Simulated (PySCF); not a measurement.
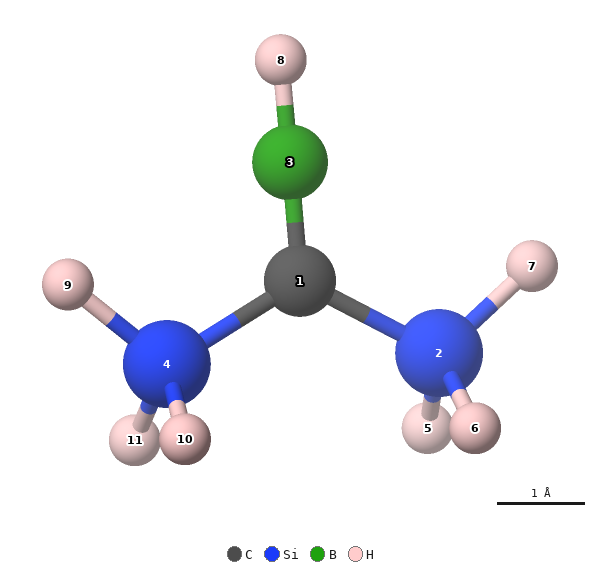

**Figure 1.** The structure (ball-and-stick view, seen at a tilt; atoms are numbered from 1 in the order of the input). Bond lengths as drawn: B–C 1.38 Å, B–H 1.19 Å, C–Si 1.86 Å and H–Si 1.49 to 1.50 Å.

## NMR shielding calculation, with input and output: CH₇BSi₂

- system: CH₇BSi₂
- method: GIAO PBE0/pcSseg-1 NMR shielding, non-relativistic, gas phase (PySCF 2.14.0)

The geometry comes from this level: PBE0-D3(BJ)/def2-SVP. Figures and captions count atoms from 1; the log counts them from 0 in places.

Output
```
coarse grid: 9760 points
cycle   1  E = -645.6493598972  dE =  6.297e-03  |g| = 4.626e-01  |ddm| = 2.901e+00
cycle   2  E = -645.5623701881  dE =  8.699e-02  |g| = 6.965e-01  |ddm| = 8.644e-01
cycle   3  E = -645.7019213454  dE = -1.396e-01  |g| = 9.786e-02  |ddm| = 6.273e-01
cycle   4  E = -645.7047357975  dE = -2.814e-03  |g| = 2.533e-02  |ddm| = 1.246e-01
cycle   5  E = -645.7049426130  dE = -2.068e-04  |g| = 5.059e-03  |ddm| = 3.638e-02
cycle   6  E = -645.7049527437  dE = -1.013e-05  |g| = 6.795e-04  |ddm| = 8.103e-03
cycle   7  E = -645.7049528860  dE = -1.423e-07  |g| = 1.573e-04  |ddm| = 9.098e-04
final grid: 83872 points
cycle   8  E = -645.7274480918  dE = -1.225e-05  |g| = 2.897e-03  |ddm| = 1.522e-02
cycle   9  E = -645.7274465403  dE =  1.551e-06  |g| = 3.725e-03  |ddm| = 6.230e-03
cycle  10  E = -645.7274503818  dE = -3.841e-06  |g| = 6.388e-04  |ddm| = 3.431e-03
cycle  11  E = -645.7274504895  dE = -1.077e-07  |g| = 1.955e-04  |ddm| = 7.246e-04
cycle  12  E = -645.7274505022  dE = -1.270e-08  |g| = 2.505e-05  |ddm| = 2.309e-04
cycle  13  E = -645.7274505023  dE = -1.639e-10  |g| = 3.789e-06  |ddm| = 3.914e-05
```

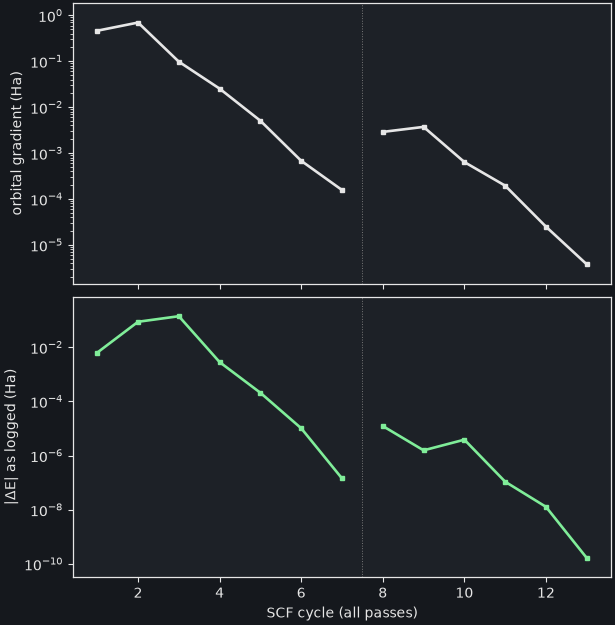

**Figure 2.** Convergence of the self-consistent field: orbital gradient and size of the energy change against the SCF cycle. The dotted line marks the change from a coarse to the final integration grid. The first 7 cycles use a coarse grid, the final grid takes over at cycle 8, and the field converges after 13 cycles in all.

```
converged SCF energy = -645.7274505023

GIAO shielding tensors (ppm)
atom      isotropic    diamagn.    paramagn.     s11        s22        s33       span
  0 C      144.630     274.468    -129.838     23.530    168.959    241.401    217.871
  1 Si     434.335     879.053    -444.718    386.912    445.037    471.056     84.144
  2 B       36.128     201.702    -165.574    -42.467      6.824    144.028    186.495
  3 Si     437.225     879.210    -441.985    382.687    458.126    470.861     88.174
  4 H       26.933      28.168      -1.235     23.458     25.128     32.215      8.757
  5 H       26.951      28.175      -1.224     23.482     25.168     32.203      8.722
  6 H       26.709      28.288      -1.579     23.491     24.998     31.637      8.146
  7 H       27.002      29.020      -2.018     24.694     25.922     30.391      5.696
  8 H       26.745      28.413      -1.668     23.580     25.026     31.629      8.049
  9 H       26.939      28.247      -1.309     23.434     25.117     32.264      8.830
 10 H       26.929      28.245      -1.316     23.417     25.090     32.281      8.865
```

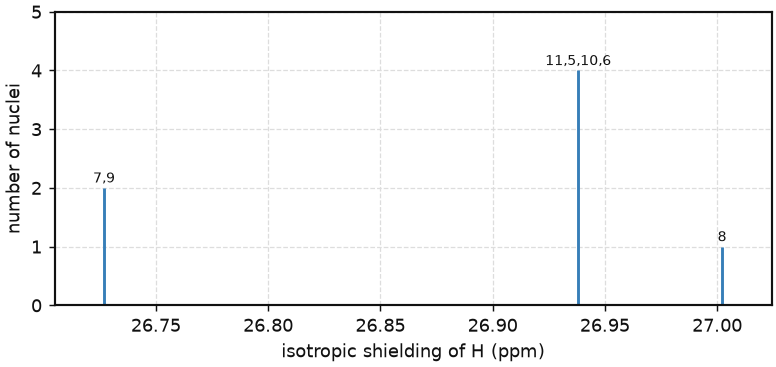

**Figure 3.** Isotropic shieldings of the hydrogen nuclei in this fixed geometry, labelled by atom number; shielding grows to the right, so chemical shift grows to the left. The least shielded is H7 (26.7 ppm), the most shielded H8 (27.0 ppm).

This output came from the following input.

The input
```
{"job": {"kind": "nmr", "xc": "PBE0", "basis": "pcSseg-1"}, "charge": 0, "multiplicity": 1}
C      0.160337     0.383472     0.143246
Si     1.411022    -0.907924    -0.314206
B      0.541730     1.627561     0.589819
Si    -1.667337     0.070191     0.016376
H      1.261994    -1.295672    -1.751624
H      1.215935    -2.138970     0.513241
H      2.800953    -0.402216    -0.099436
H      0.862592     2.704590     0.976852
H     -2.442397     1.270737     0.457575
H     -2.062143    -1.090969     0.873198
H     -2.050925    -0.248536    -1.394248
```

The first line tells a small driver script what to run in PySCF; the rest is the geometry in Å.

Run as:
```bash
OMP_NUM_THREADS=1 python <driver script> task.json out
```

Summary

- outcome: converged
- total energy: −645.727451 hartree
- HOMO: −7.20 eV
- LUMO: −1.51 eV
- dipole moment: 1.42 D
- isotropic shielding, C: 144.6 ppm
- isotropic shielding, Si: 434.3 to 437.2 ppm
- isotropic shielding, B: 36.1 ppm
- isotropic shielding, H: 26.7 to 27.0 ppm
- hardware: 1 CPU thread, shared host
- wall time: 15 s
- peak memory: 0.59 GiB

Hardware used: one thread of Intel Xeon at 2.7 GHz. The machine was shared with other jobs.
